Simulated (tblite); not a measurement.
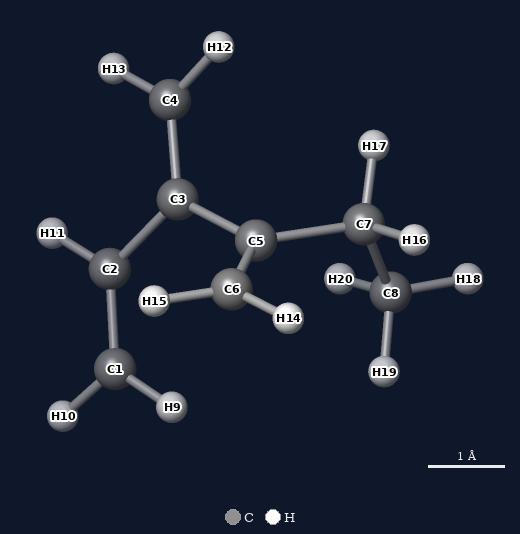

Figure 1. The starting structure (ball-and-stick view, seen at a tilt; atoms are numbered from 1 in the order of the input).

# C8H12: molecular dynamics (part 1 of 2)

System: C8H12.
Method: GFN2-xTB Langevin dynamics, gas phase (tblite 0.8.0).

## Input file
```
{"job": {"kind": "md", "xc": "GFN2-xTB", "basis": "xTB", "temperature": 200, "steps": 2000, "every": 50}, "charge": 0, "multiplicity": 1}
C      1.827978    -0.344710    -1.332689
C      1.460858    -1.157120    -0.349049
C      0.531823    -0.820733     0.722676
C      0.159643    -1.745535     1.609822
C      0.001009     0.561526     0.810193
C      0.793224     1.595125     1.053125
C     -1.479590     0.710351     0.592751
C     -1.831626     0.514504    -0.882398
H      1.457718     0.664224    -1.403795
H      2.514008    -0.661899    -2.099725
H      1.847045    -2.168762    -0.314532
H     -0.517599    -1.521248     2.416313
H      0.535460    -2.754219     1.566979
H      0.407349     2.598346     1.129620
H      1.853752     1.477173     1.199217
H     -1.803923     1.701096     0.916243
H     -2.009474    -0.038007     1.186216
H     -2.907068     0.588192    -1.028938
H     -1.346433     1.275267    -1.490264
H     -1.499302    -0.462894    -1.225488
```

The first line tells a small driver script what to run in tblite; the rest is the geometry in Å.

Run on 1 CPU thread, shared host.

Run as:
```bash
OMP_NUM_THREADS=1 python <driver script> task.json out
```

## Log
```
t/fs     T/K      E/eV
    0.0   164.3   -630.28104
   25.0    90.6   -629.98156
   50.0   113.0   -630.01987
   75.0    99.2   -629.96249
  100.0   147.8   -629.92486
  125.0   168.7   -629.93070
  150.0   166.5   -629.87367
  175.0   160.4   -629.93768
  200.0   184.6   -629.94067
  225.0   193.5   -629.98958
  250.0   118.1   -629.87805
  275.0   156.4   -629.93415
  300.0   220.2   -629.91793
  325.0   178.0   -629.87871
  350.0   204.1   -629.90237
  375.0   166.4   -629.74441
  400.0   169.9   -629.73427
  425.0   198.1   -629.80568
  450.0   214.1   -629.60082
  475.0   189.4   -629.66818
  500.0   230.5   -629.76259
  525.0   215.5   -629.72993
  550.0   277.1   -629.85578
  575.0   250.9   -629.75707
  600.0   214.8   -629.61607
  625.0   274.8   -629.66662
  650.0   198.9   -629.48109
  675.0   280.5   -629.84395
  700.0   192.2   -629.82741
  725.0   197.6   -629.86085
  750.0   193.4   -629.88637
  775.0   183.9   -629.85599
  800.0   193.5   -629.95211
  825.0   138.9   -629.82876
  850.0   173.3   -629.91918
  875.0   153.4   -629.80749
  900.0   171.2   -629.94029
  925.0   172.5   -629.76799
  950.0   145.4   -629.81312
  975.0   147.3   -629.85099
 1000.0   189.4   -629.86863
```

## Trajectory as extended XYZ (Å, eV, eV/Å), 24 of the 41 frames kept, from step=0 to step=40
```
20
Properties=species:S:1:pos:R:3:forces:R:3 step=0 time_fs=0.0 energy=-630.28104 temperature=164.3
C     1.8280   -0.3447   -1.3327   -0.0021   0.0029   0.0012
C     1.4609   -1.1571   -0.3490    0.0082   0.0040  -0.0028
C     0.5318   -0.8207    0.7227    0.0019  -0.0015  -0.0030
C     0.1596   -1.7455    1.6098   -0.0010  -0.0006  -0.0019
C     0.0010    0.5615    0.8102   -0.0034   0.0005   0.0040
C     0.7932    1.5951    1.0531    0.0019   0.0003  -0.0061
C    -1.4796    0.7104    0.5928   -0.0036   0.0028   0.0022
C    -1.8316    0.5145   -0.8824    0.0017  -0.0034   0.0033
H     1.4577    0.6642   -1.4038    0.0062  -0.0043  -0.0025
H     2.5140   -0.6619   -2.0997   -0.0042   0.0029   0.0015
H     1.8470   -2.1688   -0.3145   -0.0006   0.0072   0.0020
H    -0.5176   -1.5212    2.4163   -0.0035  -0.0036   0.0013
H     0.5355   -2.7542    1.5670    0.0009  -0.0031   0.0016
H     0.4073    2.5983    1.1296   -0.0004   0.0014   0.0047
H     1.8538    1.4772    1.1992    0.0026  -0.0062  -0.0034
H    -1.8039    1.7011    0.9162    0.0012   0.0039   0.0012
H    -2.0095   -0.0380    1.1862   -0.0061   0.0045  -0.0009
H    -2.9071    0.5882   -1.0289    0.0088   0.0014  -0.0025
H    -1.3464    1.2753   -1.4903   -0.0045  -0.0087  -0.0007
H    -1.4993   -0.4629   -1.2255   -0.0041  -0.0005   0.0011
20
Properties=species:S:1:pos:R:3:forces:R:3 step=2 time_fs=50.0 energy=-630.01987 temperature=113.0
C     1.8909   -0.2879   -1.1688    0.1088  -0.9810  -0.4851
C     1.3995   -1.1962   -0.3160    0.5146   1.2571   0.5391
C     0.4677   -0.8176    0.7444   -0.1806   0.3581   0.0706
C     0.0426   -1.7017    1.6480    0.6319  -1.0795  -0.0349
C    -0.0583    0.5800    0.8397    0.1678  -0.1424  -0.1550
C     0.6900    1.6363    1.1388    0.8420  -0.7572   0.0608
C    -1.5343    0.6699    0.6101   -0.4377   1.6571   0.5488
C    -1.9036    0.6466   -0.8698    0.5769  -0.3160   0.2106
H     1.5208    0.7211   -1.2021   -0.0062  -0.0182   0.0298
H     2.6054   -0.5684   -1.9545   -0.3506   0.1684   0.5146
H     1.8030   -2.1874   -0.1973   -0.0325  -0.1740  -0.4078
H    -0.7017   -1.4804    2.3939    0.1922   0.0295   0.0610
H     0.5004   -2.7148    1.6825   -0.6369   0.7920  -0.0658
H     0.3028    2.6230    1.2453   -0.2964   0.2918  -0.0046
H     1.7700    1.5434    1.3275   -0.6450  -0.0240  -0.1649
H    -1.9227    1.6018    1.0920    0.3273  -0.1649  -0.5666
H    -2.0316   -0.0778    1.1780   -0.3856  -1.1428   0.1258
H    -2.9801    0.6335   -1.0171    0.1415  -0.1951  -0.0508
H    -1.4879    1.5276   -1.3259   -0.0090   0.4627  -0.2653
H    -1.3874   -0.1973   -1.3426   -0.5225  -0.0215   0.0398
20
Properties=species:S:1:pos:R:3:forces:R:3 step=3 time_fs=75.0 energy=-629.96249 temperature=99.2
C     1.8722   -0.2881   -1.1303    0.2926  -0.9015  -0.1617
C     1.4227   -1.1466   -0.2009   -0.5642   0.8344  -0.9868
C     0.4186   -0.8007    0.7917    0.4558   1.7406  -0.8757
C     0.0503   -1.6453    1.7186   -0.4580  -0.6697   0.7186
C    -0.1168    0.5947    0.8365    0.6292  -0.1849   0.5111
C     0.6348    1.6374    1.1476    0.1085   0.4140  -0.4056
C    -1.5861    0.7370    0.6440   -1.1554  -0.2601   0.5338
C    -1.9269    0.7178   -0.8469    1.6095   0.2602  -0.1479
H     1.5905    0.7459   -1.2810   -0.0967  -0.2778   0.4465
H     2.5947   -0.6541   -1.8586   -0.1210   0.1496   0.1829
H     1.6887   -2.1940   -0.2302    0.2984   0.0975   0.0640
H    -0.5414   -1.3922    2.5637   -0.5187   0.2180   0.2397
H     0.3228   -2.6566    1.6436    0.5043  -1.0628   0.1585
H     0.1556    2.5900    1.2363   -0.1155   0.4147   0.0538
H     1.7103    1.6913    1.2037   -0.0868  -0.4659   0.1909
H    -2.0213    1.6307    1.1377    0.5407  -0.0936  -0.4428
H    -2.1059   -0.0899    1.1512    0.1723  -0.1481  -0.2412
H    -2.9600    0.5903   -1.0387   -0.8673   0.0354  -0.1007
H    -1.5432    1.6435   -1.2907   -0.3792  -0.0223   0.0148
H    -1.3639   -0.0732   -1.3583   -0.2486  -0.0779   0.2479
20
Properties=species:S:1:pos:R:3:forces:R:3 step=5 time_fs=125.0 energy=-629.93070 temperature=168.7
C     1.8315   -0.4102   -1.0901    0.2831   1.0639   0.2534
C     1.4347   -1.0828   -0.0091    0.4534  -0.5416  -1.0218
C     0.4218   -0.7421    0.9529    0.1132  -0.2080   0.0969
C     0.1118   -1.6380    1.8936    0.3987  -0.7173  -0.4194
C    -0.1812    0.5792    0.8912   -0.7091   1.1316   0.1175
C     0.5514    1.6848    1.0539   -0.4076  -0.4642   0.1209
C    -1.6884    0.7232    0.6707    0.4485  -0.4766  -0.6669
C    -2.0789    0.8264   -0.8311   -0.5295  -0.8516   0.0442
H     1.5738    0.6469   -1.2439   -0.3404  -0.6463   0.0452
H     2.5913   -0.7285   -1.7946   -0.1654  -0.3337   0.3502
H     1.8370   -2.0688    0.1852    0.1227  -0.1556  -0.2847
H    -0.5159   -1.3985    2.7096   -0.6047   0.0471   0.4199
H     0.5013   -2.6669    1.8480   -0.0929   0.7438   0.1867
H     0.1068    2.6683    1.1146    0.1128  -0.1211  -0.1839
H     1.6056    1.6070    1.2233    0.2413   0.1149   0.0189
H    -1.9123    1.6732    1.1196   -0.6211   0.3109   0.3065
H    -2.2781   -0.0924    1.1360    0.5137   0.4107  -0.1777
H    -3.1893    0.7592   -0.9200    0.7736   0.5036   0.1083
H    -1.6823    1.7251   -1.2926   -0.2087   0.1246   0.1775
H    -1.7277   -0.0101   -1.4533    0.2187   0.0650   0.5082
20
Properties=species:S:1:pos:R:3:forces:R:3 step=7 time_fs=175.0 energy=-629.93768 temperature=160.4
C     1.8639   -0.3614   -0.8882   -1.1258   1.1754   0.2326
C     1.4919   -1.1007    0.1607    0.2736  -0.1953  -0.9841
C     0.4040   -0.7554    1.0264   -1.4534  -0.2347   1.6628
C    -0.0913   -1.5467    2.0167   -0.3167   1.9909  -0.6615
C    -0.2396    0.5810    0.9185    0.5055  -0.0238  -0.4257
C     0.5449    1.6475    0.9429    0.2785   0.2743   0.2768
C    -1.7111    0.6310    0.6520    0.5842  -0.0452  -0.3896
C    -1.9655    0.5515   -0.8436   -0.3254   1.1101  -0.7210
H     1.3572    0.6114   -1.1410    0.5846  -1.2009   0.3619
H     2.6492   -0.6303   -1.5388    0.5948  -0.2997  -0.3957
H     1.9779   -2.0642    0.3028   -0.0956   0.1833   0.2289
H    -0.8587   -1.1636    2.7173    0.5893  -0.3977  -0.6972
H     0.2372   -2.5192    2.1528    0.5666  -1.4405   0.3514
H     0.1913    2.6770    0.8939    0.1534  -0.4375  -0.0016
H     1.6061    1.4567    1.0859   -0.2454   0.5302   0.0107
H    -2.0882    1.5784    0.9995   -0.3677   0.2201   0.3111
H    -2.1885   -0.2091    1.1235   -0.3549  -0.2017   0.3306
H    -3.0231    0.5307   -1.0563   -0.4699  -0.3191   0.1304
H    -1.6388    1.4610   -1.3605    0.2989   0.0231   0.2726
H    -1.4976   -0.2549   -1.3653    0.3254  -0.7111   0.1066
20
Properties=species:S:1:pos:R:3:forces:R:3 step=9 time_fs=225.0 energy=-629.98958 temperature=193.5
C     1.8689   -0.5581   -0.7593    0.4163  -0.5496  -0.3939
C     1.4613   -1.1256    0.3540    0.1317  -0.0807   0.9273
C     0.3241   -0.6798    1.1632    0.1243   0.6268  -0.5887
C    -0.2048   -1.5259    2.0264    1.7925  -1.5071  -0.2541
C    -0.2770    0.6654    0.9712    0.4555   0.1754  -0.4970
C     0.4643    1.7736    1.0484   -0.4967  -0.4501  -0.1869
C    -1.7473    0.7151    0.6072   -0.4038   0.8746   0.9856
C    -1.9979    0.3842   -0.8561   -0.0051  -1.7377  -0.1908
H     1.4192    0.3147   -1.1304   -0.5140   0.7943  -0.4506
H     2.6175   -1.0183   -1.3793    0.2533   0.1165   0.0657
H     2.0148   -1.9738    0.7611   -0.3659   0.0028  -0.2099
H    -1.0137   -1.3254    2.6217   -1.6166   0.4170   1.1509
H     0.3122   -2.4784    2.1966   -0.4561   0.3087  -0.0488
H    -0.0482    2.7049    0.8912    0.2294   0.3104   0.0670
H     1.5289    1.7950    1.2370   -0.2777  -0.0908   0.0501
H    -2.1450    1.7640    0.8040    0.4157  -1.1280  -0.1235
H    -2.2840    0.0168    1.2913    0.1603   0.4083  -0.6269
H    -3.0819    0.3583   -1.0880    0.6546  -0.0607   0.2133
H    -1.5331    1.1051   -1.5055    0.1952   0.2412  -0.1457
H    -1.5457   -0.6426   -1.0957   -0.6931   1.3288   0.2569
20
Properties=species:S:1:pos:R:3:forces:R:3 step=10 time_fs=250.0 energy=-629.87805 temperature=118.1
C     1.9397   -0.6372   -0.7309   -1.1111   1.4671  -0.2323
C     1.4063   -1.0940    0.4007    2.0722  -1.3961   0.0050
C     0.2867   -0.6577    1.1826   -0.4525   0.4627   0.2562
C    -0.1898   -1.4930    2.1220   -1.3784   1.8958   0.2729
C    -0.2937    0.7106    0.9504   -0.2559   0.0278   0.2362
C     0.4216    1.8279    1.0868    1.0627  -1.5092   0.3367
C    -1.7570    0.7665    0.6081   -0.1214   1.5059  -0.0307
C    -2.0044    0.2585   -0.8187    0.6610  -1.4397   0.8272
H     1.4956    0.2969   -1.1810    0.6226  -1.2166   0.2161
H     2.7636   -1.1235   -1.2344   -0.1759   0.2672   0.1647
H     1.9810   -1.9573    0.8521   -0.9106   0.6230  -0.4095
H    -1.0502   -1.1537    2.7537    0.9006  -0.5439  -0.6027
H     0.2156   -2.4433    2.3200    0.3075  -0.6834   0.1003
H     0.0411    2.8254    1.0385   -0.0478   0.0427  -0.1578
H     1.4833    1.6532    1.3305   -0.5628   0.6470  -0.1298
H    -2.0958    1.8609    0.6806    0.3842  -1.2971  -0.1871
H    -2.3396    0.2273    1.3563   -0.0304  -0.2194  -0.2387
H    -3.0394    0.3637   -1.0255   -0.8696  -0.0583  -0.3712
H    -1.4338    0.8001   -1.5504    0.2544   0.2620  -0.1247
H    -1.7135   -0.8344   -0.8915   -0.3488   1.1624   0.0692
20
Properties=species:S:1:pos:R:3:forces:R:3 step=12 time_fs=300.0 energy=-629.91793 temperature=220.2
C     1.9515   -0.6114   -0.6066    0.2574  -0.8255   0.0499
C     1.4277   -1.1332    0.4831   -0.7726  -0.1318   0.1963
C     0.2852   -0.6370    1.2464   -0.1016  -0.0510   0.2820
C    -0.3081   -1.3898    2.1830    1.5781  -0.8904  -0.7891
C    -0.2221    0.7108    0.9894    0.3147   0.9063   0.4482
C     0.5269    1.8042    1.2013   -0.0844  -0.6084  -0.1167
C    -1.6809    0.8036    0.5785    0.7494  -1.6518   0.5378
C    -1.8882    0.1038   -0.7500   -0.2247   1.4714  -0.8324
H     1.5884    0.2296   -1.0823   -0.5888   1.6481  -0.5431
H     2.7260   -1.1171   -1.1324    0.4922  -0.2423  -0.1319
H     1.7929   -2.0875    0.7741    0.3014  -0.5994   0.5556
H    -1.0677   -1.1116    2.8508   -0.7363   0.4071   0.2860
H     0.1203   -2.3795    2.3134   -0.2679   0.0322   0.2615
H     0.0767    2.7658    1.0415    0.0931   0.2582   0.0195
H     1.5780    1.8118    1.5356   -0.8509  -0.2563  -0.3160
H    -1.8891    1.8091    0.4932   -0.7359   2.2396  -0.2922
H    -2.3499    0.3865    1.3394    0.2638  -0.1561   0.0243
H    -2.9443    0.0987   -1.0657    0.4760   0.1204   0.1365
H    -1.2745    0.6606   -1.4850   -0.5194  -0.2896   0.0508
H    -1.5241   -0.8791   -0.7440    0.3563  -1.3805   0.1732
20
Properties=species:S:1:pos:R:3:forces:R:3 step=14 time_fs=350.0 energy=-629.90237 temperature=204.1
C     2.0027   -0.6478   -0.4563   -0.1346   0.9346   0.3417
C     1.3988   -1.2631    0.5515    0.5878  -0.1783   0.0801
C     0.3189   -0.6968    1.3385    0.2071   0.0795  -0.4390
C    -0.2380   -1.4091    2.2976   -1.4705  -0.4580   0.7493
C    -0.1969    0.6650    1.0478    0.3100  -0.4378   0.1322
C     0.5479    1.7293    1.2275    0.0068   1.6185   0.0456
C    -1.5960    0.7879    0.5987   -1.3345   1.0984   0.0991
C    -1.8869    0.0416   -0.7046    1.4561  -0.3260  -0.2710
H     1.7983    0.4015   -0.6763   -0.1761  -0.4820  -0.1279
H     2.8030   -1.0779   -1.0016    0.3900  -0.3529  -0.3070
H     1.7551   -2.2545    0.8594   -0.4158   0.2956  -0.1984
H    -1.1185   -1.0448    2.8128    0.1802   0.2413   0.1337
H    -0.0575   -2.4335    2.5563    0.5985  -0.1438  -0.1580
H     0.2022    2.7601    1.0262    0.0182  -0.8023   0.0793
H     1.5121    1.7064    1.6656    0.7244  -0.2330   0.0893
H    -1.8110    1.9346    0.4578    0.1125  -2.0010   0.1599
H    -2.2771    0.4095    1.4077    0.4582   0.3296  -0.6133
H    -2.9112    0.1516   -0.9412   -0.9844   0.0065  -0.3437
H    -1.2809    0.5351   -1.4914   -0.3540  -0.4762   0.2480
H    -1.6294   -1.0603   -0.7031   -0.1799   1.2875   0.3002
20
Properties=species:S:1:pos:R:3:forces:R:3 step=16 time_fs=400.0 energy=-629.73427 temperature=169.9
C     1.9786   -0.8154   -0.4079    1.0466   0.9180  -1.6774
C     1.3668   -1.3470    0.6368   -0.4462  -0.3830  -0.4362
C     0.2499   -0.7075    1.3220   -0.4878  -1.8761   2.7552
C    -0.3669   -1.4483    2.2961   -0.2945   1.2232  -0.4909
C    -0.2211    0.6658    1.1952    1.6548   0.0901  -0.9768
C     0.6454    1.6761    1.2247    0.5893   0.2383   0.0966
C    -1.5883    0.7285    0.6720   -0.9175   0.4397  -0.8720
C    -1.7095   -0.0032   -0.6802   -0.3265   0.2444   0.5201
H     1.7482    0.2051   -0.8354    0.1180  -1.2121   0.8586
H     2.8070   -1.2984   -0.9918   -0.9629   0.2685   0.8690
H     1.5568   -2.4056    0.9216    0.0273   0.9791  -0.0672
H    -1.1941   -1.0461    2.9456    1.0715  -0.5263  -0.9125
H    -0.0724   -2.4640    2.4351   -0.0578  -0.3409   0.2947
H     0.4185    2.7068    1.0064   -0.4791  -0.0096   0.0979
H     1.7079    1.5696    1.4846   -0.6796  -0.3387  -0.0398
H    -1.8317    1.7583    0.5437   -0.3350   1.0350  -0.2751
H    -2.3727    0.3206    1.2870    0.0273  -0.3803   0.6829
H    -2.7237    0.1190   -1.0733    0.2557  -0.0889   0.0514
H    -0.9996    0.3644   -1.3985    0.2340   0.1775  -0.2386
H    -1.5057   -1.0410   -0.4823   -0.0378  -0.4580  -0.2400
20
Properties=species:S:1:pos:R:3:forces:R:3 step=17 time_fs=425.0 energy=-629.80568 temperature=198.1
C     1.9263   -0.8323   -0.3881    0.5574   1.1255   0.1818
C     1.2768   -1.3701    0.6466    0.8264  -0.0766   0.2108
C     0.2468   -0.7873    1.4973    0.0843   1.9658  -2.3156
C    -0.4435   -1.5463    2.3184   -0.5272  -0.9291   1.2400
C    -0.1500    0.6547    1.0698    1.0721  -0.1960   1.9171
C     0.6733    1.7039    1.2122   -0.5832  -0.1519  -0.2749
C    -1.5653    0.8094    0.6325    0.3986  -1.1612   0.2904
C    -1.6793    0.0501   -0.6728   -0.2986  -0.0810  -0.0248
H     1.9476    0.2283   -0.7511   -0.7749  -1.1490   0.5745
H     2.7259   -1.3765   -0.8503    0.0358  -0.4045  -0.1905
H     1.5859   -2.3740    0.9719   -0.2879   0.2559  -0.3651
H    -1.2680   -1.1691    2.9082    0.0898   0.0321  -0.0533
H    -0.1849   -2.6002    2.5413   -0.0624   0.8581  -0.3310
H     0.3810    2.7333    0.9704   -0.1696  -0.6340  -0.0339
H     1.6899    1.6636    1.5510    0.1391  -0.4203   0.0982
H    -1.8183    1.8144    0.4603   -0.2007   1.4435  -0.0992
H    -2.2361    0.4153    1.4004   -0.0241  -0.1361  -0.1077
H    -2.6841    0.1755   -1.0530   -0.1541  -0.2268  -0.3007
H    -0.9674    0.4803   -1.3693   -0.0131  -0.1366  -0.2013
H    -1.4479   -1.0000   -0.5076   -0.1076   0.0222  -0.2148
20
Properties=species:S:1:pos:R:3:forces:R:3 step=19 time_fs=475.0 energy=-629.66818 temperature=189.4
C     1.9440   -0.7352   -0.3607   -0.4995   0.2641  -0.1836
C     1.2895   -1.3328    0.6617    0.7346  -0.8258  -0.8468
C     0.2453   -0.7611    1.4769   -1.6760   0.0005   0.4475
C    -0.4267   -1.4230    2.4667    1.4928   0.5856  -1.8116
C    -0.1258    0.6111    1.0727    0.2002  -0.4367   0.8388
C     0.7772    1.5220    1.3347    0.5701   1.6351   0.4592
C    -1.4713    0.8534    0.5274   -0.8824   1.7919  -1.1248
C    -1.6051    0.1463   -0.8455   -0.0565  -0.3443   0.5724
H     1.6835    0.2998   -0.7238    0.4049  -1.2081   0.7414
H     2.7219   -1.2175   -0.9848   -0.7366   0.1507   0.7486
H     1.4460   -2.4085    0.8825    0.3798   0.7121  -0.1675
H    -1.2469   -1.0203    3.0471    0.4227  -0.2315  -0.2132
H    -0.0062   -2.4018    2.5821   -0.5192  -0.4274   0.7922
H     0.5584    2.5802    1.1490    0.3627  -0.4361   0.0499
H     1.7094    1.2727    1.8519   -0.4204   0.2506  -0.4516
H    -1.6724    1.9802    0.4033    0.3853  -1.3819   0.1917
H    -2.1871    0.4825    1.2645   -0.2079  -0.0804  -0.3228
H    -2.4805    0.3689   -1.4650    0.2324   0.3828   0.4515
H    -0.6974    0.2522   -1.4395   -0.1742   0.2772   0.0616
H    -1.6759   -0.8927   -0.5742   -0.0130  -0.6785  -0.2331
```

Time and hardware: the tblite run behind this (20 atoms in its input) took 13 s (wall time) on one thread of Arm Neoverse V1, with a peak memory of 0.18 GiB. The machine was shared with other jobs.
